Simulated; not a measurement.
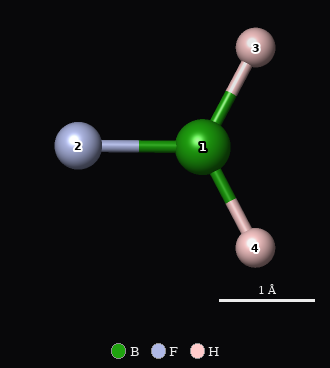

Figure 1. The structure as given in the input (ball-and-stick view, seen on its broad side; atoms are numbered from 1 in the order of the input). Bond lengths as drawn: B–F 1.32 Å and B–H 1.20 Å.

Geometry relaxation, with input and output: BH2F

The run: geometry relaxation of BH2F. Method and program: CCSD/cc-pVDZ, RHF.

The geometry comes from this level: PBE0-D4/def2-TZVP. Figures and captions count atoms from 1; the log counts them from 0 in places.

Log
```
The last accepted step is kept in runs//last_step.txt (removed where the run ends without a failure and the disk answers)
Functional definition: HF
  name "HF"
  exchange = exact_x
  correlation = 0
these checks for a lower state are left out or cut short: cluster_reference
820 factors; integrals over basis functions are off by at most 1.9e-9 eV
mean field evaluation 1: about -3409.2465 eV, gradient 2.1e1 eV
mean field evaluation 2: about -3409.2467 eV, gradient 2.1e1 eV
mean field evaluation 4: about -3410.2560 eV, gradient 1.8e0 eV
mean field evaluation 8: about -3410.2669 eV, gradient 8.5e-6 eV
mean field -3410.26690546 eV, -125.3249972138 hartree, gradient 1.3e-8 eV, S^2 0.000000; 0 other end points of the search recorded, 0 dependent functions left out
2 core orbitals not correlated: weight in the atoms' cores, before any rotation towards them, 1.000 or more for the frozen orbitals, at most 0.000 for the correlated occupied ones
reference -3410.26690546 eV, -125.3249972138 hartree; 6, 6 occupied and 30, 30 virtual orbitals, 820 factors
second order -7.49214727 eV of doubles, -0.00000000 eV of singles
cycle   1  -7.71891858 eV  change   -2.3e-1 eV  update   7.1e-2
cycle   2  -7.92751017 eV  change   -2.1e-1 eV  update   2.0e-2
cycle   3  -7.98637830 eV  change   -5.9e-2 eV  update   1.2e-2
cycle   4  -7.98107162 eV  change    5.3e-3 eV  update   3.3e-3
cycle   5  -7.98061278 eV  change    4.6e-4 eV  update   1.1e-3
cycle   6  -7.98098883 eV  change   -3.8e-4 eV  update   2.7e-4
cycle   7  -7.98087157 eV  change    1.2e-4 eV  update   6.2e-5
cycle   8  -7.98086574 eV  change    5.8e-6 eV  update   1.6e-5
cycle   9  -7.98087361 eV  change   -7.9e-6 eV  update   4.8e-6
cycle  10  -7.98087273 eV  change    8.8e-7 eV  update   1.4e-6
cycle  11  -7.98087356 eV  change   -8.3e-7 eV  update   4.4e-7
cycle  12  -7.98087368 eV  change   -1.2e-7 eV  update   1.2e-7
cycle  13  -7.98087362 eV  change    5.9e-8 eV  update   4.0e-8
cycle  14  -7.98087362 eV  change   -4.1e-9 eV  update   1.7e-8
cycle  15  -7.98087362 eV  change    8.6e-9 eV  update   6.8e-8
cycle  16  -7.98087367 eV  change   -5.2e-8 eV  update   1.7e-8
cycle  17  -7.98087367 eV  change  -7.1e-10 eV  update   4.3e-9
cycle  18  -7.98087367 eV  change   -3.3e-9 eV  update   1.3e-9
cycle  19  -7.98087367 eV  change   1.2e-10 eV  update  5.8e-10
the calculation of the forces begins
relax step   1: F+E_penalty+E_count = -3418.24777913 eV  Δ(F+E_penalty+E_count) = +0.000e0 eV  max|allowed force component| = 8.112e-1 eV/Å  Δτ_max = 0.0000 Å  (37 SCF iters, accepted)
these checks for a lower state are left out or cut short: starts, cluster_reference, orbital_swaps, neighbouring_geometries, increment
820 factors; integrals over basis functions are off by at most 2.0e-9 eV
mean field evaluation 16: about -3410.2662 eV, gradient 1.6e-2 eV
mean field -3410.26618323 eV, -125.3249706724 hartree, gradient 1.0e-8 eV, S^2 0.000000; 0 other end points of the search recorded, 0 dependent functions left out
2 core orbitals not correlated: weight in the atoms' cores, before any rotation towards them, 1.000 or more for the frozen orbitals, at most 0.000 for the correlated occupied ones
reference -3410.26618323 eV, -125.3249706724 hartree; 6, 6 occupied and 30, 30 virtual orbitals, 820 factors
second order -7.50345451 eV of doubles, -0.00000000 eV of singles
cycle   1  -7.72742169 eV  change   -2.2e-1 eV  update   7.1e-2
cycle   2  -7.93813959 eV  change   -2.1e-1 eV  update   2.0e-2
cycle   3  -7.99831571 eV  change   -6.0e-2 eV  update   1.3e-2
cycle   4  -7.99298421 eV  change    5.3e-3 eV  update   3.4e-3
cycle   5  -7.99247996 eV  change    5.0e-4 eV  update   1.2e-3
cycle   6  -7.99288138 eV  change   -4.0e-4 eV  update   2.9e-4
cycle   7  -7.99275816 eV  change    1.2e-4 eV  update   6.6e-5
cycle   8  -7.99275162 eV  change    6.5e-6 eV  update   1.7e-5
cycle   9  -7.99276011 eV  change   -8.5e-6 eV  update   5.1e-6
cycle  10  -7.99275931 eV  change    8.0e-7 eV  update   1.5e-6
cycle  11  -7.99276007 eV  change   -7.6e-7 eV  update   4.6e-7
cycle  12  -7.99276022 eV  change   -1.5e-7 eV  update   1.3e-7
cycle  13  -7.99276012 eV  change    1.0e-7 eV  update   4.3e-8
cycle  14  -7.99276012 eV  change    3.4e-9 eV  update   1.8e-8
cycle  15  -7.99275998 eV  change    1.3e-7 eV  update   6.0e-8
cycle  16  -7.99276002 eV  change   -3.5e-8 eV  update   1.5e-8
cycle  17  -7.99276001 eV  change    5.9e-9 eV  update   6.1e-9
cycle  18  -7.99276001 eV  change   -2.3e-9 eV  update   1.6e-9
cycle  19  -7.99276001 eV  change   2.2e-10 eV  update  6.4e-10
the calculation of the forces begins
relax step   2: F+E_penalty+E_count = -3418.25894325 eV  Δ(F+E_penalty+E_count) = -1.116e-2 eV  max|allowed force component| = 3.086e-1 eV/Å  Δτ_max = 0.0124 Å  (37 SCF iters, accepted)
these checks for a lower state are left out or cut short: starts, cluster_reference, orbital_swaps, neighbouring_geometries, increment
820 factors; integrals over basis functions are off by at most 2.0e-9 eV
mean field -3410.26223266 eV, -125.3248254915 hartree, gradient 1.1e-8 eV, S^2 0.000000; 0 other end points of the search recorded, 0 dependent functions left out
2 core orbitals not correlated: weight in the atoms' cores, before any rotation towards them, 1.000 or more for the frozen orbitals, at most 0.000 for the correlated occupied ones
reference -3410.26223266 eV, -125.3248254915 hartree; 6, 6 occupied and 30, 30 virtual orbitals, 820 factors
second order -7.50917784 eV of doubles, -0.00000000 eV of singles
cycle   1  -7.73122522 eV  change   -2.2e-1 eV  update   7.2e-2
cycle   2  -7.94307268 eV  change   -2.1e-1 eV  update   2.0e-2
cycle   3  -8.00400028 eV  change   -6.1e-2 eV  update   1.3e-2
cycle   4  -7.99864425 eV  change    5.4e-3 eV  update   3.5e-3
cycle   5  -7.99810471 eV  change    5.4e-4 eV  update   1.2e-3
cycle   6  -7.99852553 eV  change   -4.2e-4 eV  update   2.9e-4
cycle   7  -7.99839934 eV  change    1.3e-4 eV  update   6.8e-5
cycle   8  -7.99839187 eV  change    7.5e-6 eV  update   1.8e-5
cycle   9  -7.99840059 eV  change   -8.7e-6 eV  update   5.3e-6
cycle  10  -7.99839961 eV  change    9.8e-7 eV  update   1.5e-6
cycle  11  -7.99840052 eV  change   -9.2e-7 eV  update   4.9e-7
cycle  12  -7.99840068 eV  change   -1.6e-7 eV  update   1.4e-7
cycle  13  -7.99840058 eV  change    1.0e-7 eV  update   4.8e-8
cycle  14  -7.99840056 eV  change    2.0e-8 eV  update   1.7e-8
cycle  15  -7.99840061 eV  change   -5.6e-8 eV  update   8.0e-8
cycle  16  -7.99840069 eV  change   -7.4e-8 eV  update   2.3e-8
cycle  17  -7.99840068 eV  change    6.2e-9 eV  update   9.5e-9
cycle  18  -7.99840069 eV  change   -4.4e-9 eV  update   2.6e-9
cycle  19  -7.99840069 eV  change    1.3e-9 eV  update   1.0e-9
the calculation of the forces begins
relax step   3: F+E_penalty+E_count = -3418.26063335 eV  Δ(F+E_penalty+E_count) = -1.690e-3 eV  max|allowed force component| = 3.708e-2 eV/Å  Δτ_max = 0.0057 Å  (37 SCF iters, accepted)
these checks for a lower state are left out or cut short: starts, cluster_reference, orbital_swaps, neighbouring_geometries, increment
820 factors; integrals over basis functions are off by at most 1.9e-9 eV
mean field evaluation 32: about -3410.2614 eV, gradient 2.7e-1 eV
mean field -3410.26162266 eV, -125.3248030742 hartree, gradient 1.2e-8 eV, S^2 0.000000; 0 other end points of the search recorded, 0 dependent functions left out
2 core orbitals not correlated: weight in the atoms' cores, before any rotation towards them, 1.000 or more for the frozen orbitals, at most 0.000 for the correlated occupied ones
reference -3410.26162266 eV, -125.3248030742 hartree; 6, 6 occupied and 30, 30 virtual orbitals, 820 factors
second order -7.50968012 eV of doubles, -0.00000000 eV of singles
cycle   1  -7.73147149 eV  change   -2.2e-1 eV  update   7.2e-2
cycle   2  -7.94343157 eV  change   -2.1e-1 eV  update   2.0e-2
cycle   3  -8.00444277 eV  change   -6.1e-2 eV  update   1.3e-2
cycle   4  -7.99908096 eV  change    5.4e-3 eV  update   3.5e-3
cycle   5  -7.99853690 eV  change    5.4e-4 eV  update   1.2e-3
cycle   6  -7.99896046 eV  change   -4.2e-4 eV  update   3.0e-4
cycle   7  -7.99883345 eV  change    1.3e-4 eV  update   6.9e-5
cycle   8  -7.99882652 eV  change    6.9e-6 eV  update   1.8e-5
cycle   9  -7.99883509 eV  change   -8.6e-6 eV  update   5.3e-6
cycle  10  -7.99883430 eV  change    7.9e-7 eV  update   1.5e-6
cycle  11  -7.99883528 eV  change   -9.8e-7 eV  update   4.9e-7
cycle  12  -7.99883533 eV  change   -4.9e-8 eV  update   1.3e-7
cycle  13  -7.99883521 eV  change    1.2e-7 eV  update   4.2e-8
cycle  14  -7.99883523 eV  change   -2.2e-8 eV  update   1.8e-8
cycle  15  -7.99883461 eV  change    6.2e-7 eV  update   8.9e-8
cycle  16  -7.99883465 eV  change   -3.5e-8 eV  update   3.1e-8
cycle  17  -7.99883461 eV  change    3.6e-8 eV  update   8.9e-9
cycle  18  -7.99883461 eV  change    6.7e-9 eV  update   3.0e-9
cycle  19  -7.99883460 eV  change    1.3e-9 eV  update  7.4e-10
cycle  20  -7.99883460 eV  change   2.2e-10 eV  update  2.3e-10
the calculation of the forces begins
relax step   4: F+E_penalty+E_count = -3418.26045726 eV  Δ(F+E_penalty+E_count) = +1.761e-4 eV  max|allowed force component| = 5.276e-2 eV/Å  Δτ_max = 0.0049 Å  (37 SCF iters, rejected (line search))
these checks for a lower state are left out or cut short: starts, cluster_reference, orbital_swaps, neighbouring_geometries, increment
820 factors; integrals over basis functions are off by at most 1.9e-9 eV
mean field -3410.26205123 eV, -125.3248188241 hartree, gradient 4.7e-8 eV, S^2 0.000000; 0 other end points of the search recorded, 0 dependent functions left out
2 core orbitals not correlated: weight in the atoms' cores, before any rotation towards them, 1.000 or more for the frozen orbitals, at most 0.000 for the correlated occupied ones
reference -3410.26205123 eV, -125.3248188241 hartree; 6, 6 occupied and 30, 30 virtual orbitals, 820 factors
second order -7.50948581 eV of doubles, -0.00000000 eV of singles
cycle   1  -7.73130578 eV  change   -2.2e-1 eV  update   7.2e-2
cycle   2  -7.94323263 eV  change   -2.1e-1 eV  update   2.0e-2
cycle   3  -8.00422412 eV  change   -6.1e-2 eV  update   1.3e-2
cycle   4  -7.99886242 eV  change    5.4e-3 eV  update   3.5e-3
cycle   5  -7.99831870 eV  change    5.4e-4 eV  update   1.2e-3
cycle   6  -7.99874127 eV  change   -4.2e-4 eV  update   3.0e-4
cycle   7  -7.99861467 eV  change    1.3e-4 eV  update   6.8e-5
cycle   8  -7.99860760 eV  change    7.1e-6 eV  update   1.8e-5
cycle   9  -7.99861636 eV  change   -8.8e-6 eV  update   5.3e-6
cycle  10  -7.99861531 eV  change    1.1e-6 eV  update   1.5e-6
cycle  11  -7.99861624 eV  change   -9.3e-7 eV  update   4.9e-7
cycle  12  -7.99861646 eV  change   -2.2e-7 eV  update   1.3e-7
cycle  13  -7.99861634 eV  change    1.2e-7 eV  update   4.5e-8
cycle  14  -7.99861637 eV  change   -3.2e-8 eV  update   2.0e-8
cycle  15  -7.99861621 eV  change    1.7e-7 eV  update   7.9e-8
cycle  16  -7.99861628 eV  change   -6.8e-8 eV  update   2.2e-8
cycle  17  -7.99861627 eV  change    5.9e-9 eV  update   5.2e-9
cycle  18  -7.99861627 eV  change  -2.8e-10 eV  update   1.5e-9
the calculation of the forces begins
relax step   5: F+E_penalty+E_count = -3418.26066750 eV  Δ(F+E_penalty+E_count) = -3.415e-5 eV  max|allowed force component| = 3.327e-4 eV/Å  Δτ_max = 0.0013 Å  (28 SCF iters, accepted)
these checks for a lower state are left out or cut short: cluster_reference
820 factors; integrals over basis functions are off by at most 1.9e-9 eV
mean field -3410.26205123 eV, -125.3248188241 hartree, gradient 4.7e-8 eV, S^2 0.000000; 1 other end points of the search recorded, 0 dependent functions left out
2 core orbitals not correlated: weight in the atoms' cores, before any rotation towards them, 1.000 or more for the frozen orbitals, at most 0.000 for the correlated occupied ones
reference -3410.26205123 eV, -125.3248188241 hartree; 6, 6 occupied and 30, 30 virtual orbitals, 820 factors
second order -7.50948581 eV of doubles, -0.00000000 eV of singles
cycle   1  -7.73130578 eV  change   -2.2e-1 eV  update   7.2e-2
cycle   2  -7.94323263 eV  change   -2.1e-1 eV  update   2.0e-2
cycle   3  -8.00422412 eV  change   -6.1e-2 eV  update   1.3e-2
cycle   4  -7.99886242 eV  change    5.4e-3 eV  update   3.5e-3
cycle   5  -7.99831870 eV  change    5.4e-4 eV  update   1.2e-3
cycle   6  -7.99874127 eV  change   -4.2e-4 eV  update   3.0e-4
cycle   7  -7.99861467 eV  change    1.3e-4 eV  update   6.8e-5
cycle   8  -7.99860760 eV  change    7.1e-6 eV  update   1.8e-5
cycle   9  -7.99861636 eV  change   -8.8e-6 eV  update   5.3e-6
cycle  10  -7.99861532 eV  change    1.0e-6 eV  update   1.5e-6
cycle  11  -7.99861624 eV  change   -9.2e-7 eV  update   4.9e-7
cycle  12  -7.99861645 eV  change   -2.1e-7 eV  update   1.3e-7
cycle  13  -7.99861637 eV  change    8.2e-8 eV  update   4.5e-8
cycle  14  -7.99861638 eV  change   -9.5e-9 eV  update   1.9e-8
cycle  15  -7.99861620 eV  change    1.8e-7 eV  update   8.0e-8
cycle  16  -7.99861628 eV  change   -7.4e-8 eV  update   2.2e-8
cycle  17  -7.99861627 eV  change    8.8e-9 eV  update   5.4e-9
cycle  18  -7.99861627 eV  change   -1.1e-9 eV  update   1.6e-9
cycle  19  -7.99861627 eV  change   5.4e-10 eV  update  4.2e-10
```

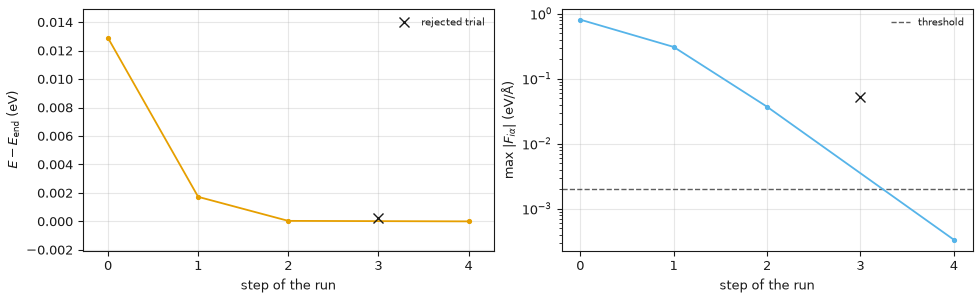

Figure 2. Progress of the relaxation, step by step (the first geometry is step 0 here and step 1 in the log).

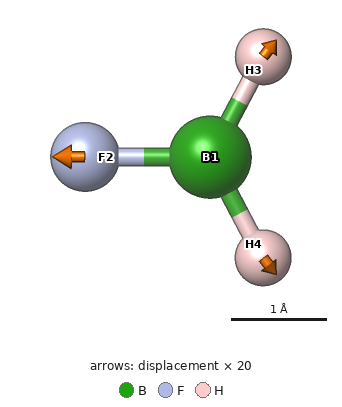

Figure 3. The starting structure with the displacements as orange arrows, magnified 20 times (ball-and-stick view, seen on its broad side). The two geometries are laid on each other by the best rigid fit. F2 moves most after the best rigid fit: 0.018 Å. By element the largest moves are F 0.018 Å, H 0.012 Å, B 0.003 Å. Among the contacts that change: B1–F2 1.317 → 1.338 Å, B1–H3 1.197 → 1.207 Å. Over 4 geometry steps the energy falls by 0.013 eV. Largest force component: 0.81 eV/Å at the start, 0.00033 eV/Å at the end. The line search rejected the trial step at point 3 (counted from 0) and went back. (Atoms are counted from 1 in the order of the input.)

```
the calculation of the forces begins
Total energy: -3418.26066750 eV, -125.6187625503 hartree
Atom 0 at    -0.030104    -0.003213    -0.032593 Å, force     0.000333    -0.000115     0.000159 eV/Å
Atom 1 at     1.075877    -0.300689     0.659093 Å, force    -0.000149     0.000047    -0.000078 eV/Å
Atom 2 at    -1.022969    -0.654192     0.186909 Å, force    -0.000230    -0.000170     0.000094 eV/Å
Atom 3 at     0.032796     0.897893    -0.833709 Å, force     0.000046     0.000238    -0.000174 eV/Å
Dipole moment:    -0.125360     0.033719    -0.078399 e Å
Checks for a lower state left out: cluster_reference
```

Trajectory as extended XYZ (Å, eV, eV/Å), 5 frames, from step=1 to step=5
```
4
Properties=species:S:1:pos:R:3:forces:R:3 step=1 energy=-3418.24778
B    -0.0273   -0.0040   -0.0308   -0.5631   0.1531  -0.3539
F     1.0612   -0.2967    0.6499    0.8112  -0.2186   0.5078
H    -1.0125   -0.6491    0.1862   -0.2398  -0.1374   0.0349
H     0.0342    0.8896   -0.8256   -0.0082   0.2029  -0.1888
4
Properties=species:S:1:pos:R:3:forces:R:3 step=2 energy=-3418.25894
B    -0.0274   -0.0040   -0.0309   -0.2760   0.0755  -0.1721
F     1.0714   -0.2994    0.6563    0.3086  -0.0833   0.1928
H    -1.0206   -0.6522    0.1860   -0.0416  -0.0333   0.0141
H     0.0322    0.8954   -0.8317    0.0090   0.0411  -0.0348
4
Properties=species:S:1:pos:R:3:forces:R:3 step=3 energy=-3418.26063
B    -0.0294   -0.0030   -0.0316   -0.0371   0.0028  -0.0341
F     1.0762   -0.3009    0.6591    0.0217  -0.0037   0.0168
H    -1.0232   -0.6538    0.1861    0.0086   0.0018   0.0077
H     0.0321    0.8975   -0.8340    0.0067  -0.0009   0.0095
4
Properties=species:S:1:pos:R:3:forces:R:3 step=4 energy=-3418.26046 accepted=F
B    -0.0288   -0.0060   -0.0355   -0.0204   0.0485   0.0528
F     1.0758   -0.2999    0.6602   -0.0011  -0.0124  -0.0201
H    -1.0236   -0.6532    0.1878    0.0120  -0.0162  -0.0175
H     0.0321    0.8988   -0.8328    0.0095  -0.0198  -0.0152
4
Properties=species:S:1:pos:R:3:forces:R:3 step=5 energy=-3418.26067
B    -0.0301   -0.0032   -0.0326    0.0003  -0.0001   0.0002
F     1.0759   -0.3007    0.6591   -0.0001   0.0000  -0.0001
H    -1.0230   -0.6542    0.1869   -0.0002  -0.0002   0.0001
H     0.0328    0.8979   -0.8337    0.0000   0.0002  -0.0002
```

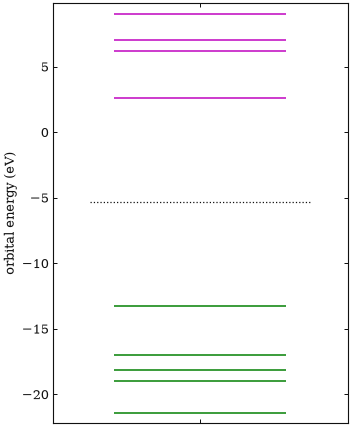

Figure 4. Orbital energies near the frontier (SCF reference); the dotted line parts filled from empty levels, and levels within 0.02 eV of each other stand side by side. Highest filled −13.22 eV, lowest empty 2.65 eV, 15.87 eV apart.

This output came from the following input.

The input
```yaml
crystal:
  periodic: [false, false, false]
  atoms:
    - {symbol: B, position_ang: [-0.027300, -0.004000, -0.030800]}
    - {symbol: F, position_ang: [1.061200, -0.296700, 0.649900]}
    - {symbol: H, position_ang: [-1.012500, -0.649100, 0.186200]}
    - {symbol: H, position_ang: [0.034200, 0.889600, -0.825600]}
basis:
  gaussian:
    orbitals: cc-pVDZ
correlation:
  method: ccsd
accuracy: high
scf:
  omitted_lower_state_checks: [cluster_reference]
relax:
  f_tol: 0.002
output:
  orbitals: {seedname: orbitals}
```

Launched with:
```bash
dft run in.yaml --threads 1 --pin off --max-ram 3480MiB --events-out events.jsonl --progress --plain --runs-dir runs
```

Results in brief

| quantity | value |
| --- | --- |
| outcome | converged |
| total energy | −125.618763 hartree |
| SCF energy | −125.324819 hartree |
| MP2 energy | −125.600787 hartree |
| CCSD energy | −125.618763 hartree |
| correlation energy | −0.293944 hartree |
| basis functions | 38 |
| largest force | 0.000 eV/Å |
| T1 diagnostic | 0.015 |
| SCF solution under orbital rotations | stable |
| HOMO of the SCF reference | −13.22 eV |
| LUMO of the SCF reference | 2.65 eV |
| hardware | 1 thread of Intel Xeon @ 2.50GHz (Skylake/Cascade Lake), 16 GiB of memory available, shared host |
| wall time | 12 s |
| peak memory | 0.14 GiB |
